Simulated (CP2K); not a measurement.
# MNDOD run of AlHCl (SMILES [AlH][Cl])

What is the vertical ionisation energy of AlHCl at MNDOD? The job is set up through an ASE script.

The results are computed with CP2K 2026.2.

6 further runs of the same task are left out: 2 that didn't finish, 4 set aside as unsound or not needed.

### Step 1. The structure to begin with

AlHCl: 3 atoms, total charge 0, spin state doublet. SMILES: `[AlH][Cl]`. Geometry: a GFN2-xTB relaxation, a rough one for these elements and not checked as a minimum.

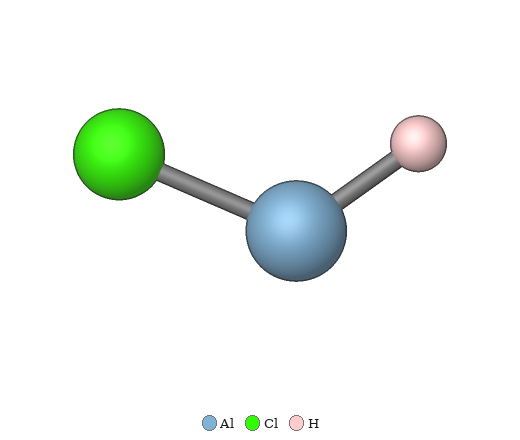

The structure, seen from a chosen angle (aluminium light blue, chlorine green, hydrogen pink).

### Step 2. Energy and gradient at MNDOD

cp2k_ase.py

```python
import numpy as np
from ase import Atoms
from ase.calculators.cp2k import CP2K

atoms = Atoms(['Al', 'Cl', 'H'],
              positions=[(-0.169070, -0.561360, -0.160990),
                         (1.469870, 0.139130, 0.822080),
                         (-1.300800, 0.422230, -0.661090)])
atoms.set_cell([18.8, 17.0, 17.5])
atoms.center()
inp = """
&FORCE_EVAL
    METHOD Quickstep
    &DFT
        MULTIPLICITY 2
        UKS T
        &QS
            METHOD MNDOD
            EPS_DEFAULT 1.0E-10
            &SE
                &COULOMB
                    CUTOFF [angstrom] 50
                    RC_RANGE [angstrom] 0
                &END COULOMB
                &EXCHANGE
                    CUTOFF [angstrom] 50
                    RC_RANGE [angstrom] 0
                &END EXCHANGE
            &END SE
        &END QS
        &POISSON
            PERIODIC NONE
            POISSON_SOLVER ANALYTIC
        &END POISSON
        ! self-consistent field
        &SCF
            SCF_GUESS ATOMIC
            EPS_SCF 1.0E-06
            MAX_SCF 30
            &OT
                MINIMIZER DIIS
                PRECONDITIONER FULL_ALL
            &END OT
            &OUTER_SCF
                EPS_SCF 1.0E-06
                MAX_SCF 5
            &END OUTER_SCF
        &END SCF
        &PRINT
            &MOMENTS
                PERIODIC F
                REFERENCE COM
                MAX_MOMENT 1
            &END MOMENTS
            &MO_CUBES
                NLUMO 3
                NHOMO -1
                WRITE_CUBE F
            &END MO_CUBES
            &HIRSHFELD OFF
            &END HIRSHFELD
        &END PRINT
    &END DFT
    ! structure
    &SUBSYS
    &END SUBSYS
&END FORCE_EVAL
"""
calc = CP2K(command="cp2k.psmp -s", label="qs", inp=inp, basis_set=None, basis_set_file=None, potential_file=None, pseudo_potential=None, xc=None, cutoff=None, max_scf=None, charge=None, uks=False,
            force_eval_method=None, print_level="LOW", poisson_solver=None, stress_tensor=False)
atoms.calc = calc
e = atoms.get_potential_energy()
f = atoms.get_forces()
print(f"energy = {e:.6f} eV")
print("forces (eV/angstrom):")
for s, v in zip(atoms.get_chemical_symbols(), f):
    print(f"{s:2s} {v[0]:10.5f} {v[1]:10.5f} {v[2]:10.5f}")
```

The run is started by

```bash
$ OMP_NUM_THREADS=1 python cp2k_ase.py
```

The log of the run:

```text
energy = -328.184596 eV
forces (eV/angstrom):
Al   -2.20500    0.80401   -1.10981
Cl    0.96050    0.35622    0.56949
H     1.24450   -1.16023    0.54032
```

qs.out (excerpt; [...] marks lines left out):

```text
CP2K| version string:                                       CP2K version 2026.2
[...]
 GLOBAL| Method name                                                        CP2K
[...]
 GLOBAL| Run type                                                   ENERGY_FORCE
[...]
 *** WARNING in qs_kind_types.F:2264 :: Information provided in the input ***
 *** file regarding BASIS for KIND <Al> will be ignored!                  ***
 *** WARNING in qs_kind_types.F:2264 :: Information provided in the input ***
 *** file regarding BASIS for KIND <Cl> will be ignored!                  ***
 *** WARNING in qs_kind_types.F:2264 :: Information provided in the input ***
 *** file regarding BASIS for KIND <H> will be ignored!                   ***
[...]
  *** SCF run converged in     6 steps ***
[...]
 SE_DIPOLE| Moment [Debye]         -0.35089915       1.18510916      -0.04777984
 SE_DIPOLE| Derivative [a.u.]       0.00000000       0.00000000       0.00000000
 *** WARNING in qs_scf_post_se.F:140 :: Printing of MO cube files not ***
 *** implemented for Semi-Empirical method.                           ***
 ENERGY| Total FORCE_EVAL ( QS ) energy [hartree]            -12.060562520979516
[...]
```

Run time: 1.9 s. Hardware: 1 thread of Arm Neoverse N1, shared host; peak memory 0.14 GiB.

### Step 3. The singlet cation, same level

run.py

```python
import numpy as np
from ase import Atoms
from ase.calculators.cp2k import CP2K

atoms = Atoms(['Al', 'Cl', 'H'],
              positions=[(-0.169070, -0.561360, -0.160990),
                         (1.469870, 0.139130, 0.822080),
                         (-1.300800, 0.422230, -0.661090)])
atoms.set_cell([18.8, 17.0, 17.5])
atoms.center()
template = """
&FORCE_EVAL
  METHOD Quickstep
  &DFT
    CHARGE 1
    &QS
      METHOD MNDOD
      EPS_DEFAULT 1.0E-10
      &SE
        &COULOMB
          CUTOFF [angstrom] 50
          RC_RANGE [angstrom] 0
        &END COULOMB
        &EXCHANGE
          CUTOFF [angstrom] 50
          RC_RANGE [angstrom] 0
        &END EXCHANGE
      &END SE
    &END QS
    &POISSON
      PERIODIC NONE
      POISSON_SOLVER ANALYTIC
    &END POISSON
    &SCF
      SCF_GUESS ATOMIC
      EPS_SCF 1.0E-06
      MAX_SCF 80
      ADDED_MOS 2
      &DIAGONALIZATION
        ALGORITHM STANDARD
      &END DIAGONALIZATION
      &MIXING
        METHOD DIRECT_P_MIXING
        ALPHA 0.4
      &END MIXING
    &END SCF
    &PRINT
      &MOMENTS
        PERIODIC F
        REFERENCE COM
        MAX_MOMENT 1
      &END MOMENTS
      &MO ON
        ENERGIES T
        OCCUPATION_NUMBERS T
        NDIGITS 6
        &EACH
          QS_SCF 0
        &END EACH
        ADD_LAST NUMERIC
      &END MO
      &HIRSHFELD OFF
      &END HIRSHFELD
    &END PRINT
  &END DFT
  &SUBSYS
  &END SUBSYS
&END FORCE_EVAL
"""
calculator = CP2K(command="cp2k.psmp -s", label="qs", inp=template, basis_set=None, basis_set_file=None, potential_file=None, pseudo_potential=None, xc=None, cutoff=None, max_scf=None, charge=None, uks=False,
            force_eval_method=None, print_level="LOW", poisson_solver=None, stress_tensor=False)
atoms.calc = calculator
print("E / eV:", round(atoms.get_potential_energy(), 6))
forces = atoms.get_forces()
print(np.array2string(forces, precision=5, suppress_small=True))
print("largest force / (eV/A): %.4f" % np.linalg.norm(forces, axis=1).max())
```

The run is started by

```bash
$ OMP_NUM_THREADS=1 python run.py
```

The log of the run:

```text
E / eV: -320.226343
[[-1.07532  2.95565 -0.22898]
 [-0.18406 -0.80674 -0.19909]
 [ 1.25938 -2.14891  0.42807]]
largest force / (eV/A): 3.1535
```

qs.out (excerpt; [...] marks lines left out):

```text
CP2K| version string:                                       CP2K version 2026.2
[...]
 GLOBAL| Method name                                                        CP2K
[...]
 GLOBAL| Run type                                                   ENERGY_FORCE
[...]
 *** WARNING in qs_kind_types.F:2264 :: Information provided in the input ***
 *** file regarding BASIS for KIND <Al> will be ignored!                  ***
 *** WARNING in qs_kind_types.F:2264 :: Information provided in the input ***
 *** file regarding BASIS for KIND <Cl> will be ignored!                  ***
 *** WARNING in qs_kind_types.F:2264 :: Information provided in the input ***
 *** file regarding BASIS for KIND <H> will be ignored!                   ***
[...]
  *** SCF run converged in    15 steps ***
[...]
 SE_DIPOLE| Moment [Debye]          3.32336495       4.21364639       2.33367257
 SE_DIPOLE| Derivative [a.u.]       0.00000000       0.00000000       0.00000000
 ENERGY| Total FORCE_EVAL ( QS ) energy [hartree]            -11.768102076103599
[...]
```

It took 1.2 s on 1 thread of Arm Neoverse N1, shared host; peak memory 0.14 GiB.

### Step 4. Summary of results

At MNDOD:

| quantity | value |
| --- | --- |
| doublet AlHCl: total energy | -12.06056 Eh |
| doublet AlHCl: dipole moment | 1.24 D |
| doublet AlHCl: heat of formation | -12.8 kcal/mol |
| singlet cation: total energy | -11.76810 Eh |
| singlet cation: HOMO energy | -17.60 eV |
| singlet cation: LUMO energy | -7.63 eV |
| singlet cation: HOMO–LUMO gap | 9.97 eV |
| singlet cation: heat of formation | 170.7 kcal/mol |
| vertical ionisation energy (to the singlet cation) | 7.958 eV |

**Reading.** The vertical ionisation energy comes to 7.96 eV (768 kJ/mol). Only the singlet of the ionised species was computed; a triplet could lie lower.
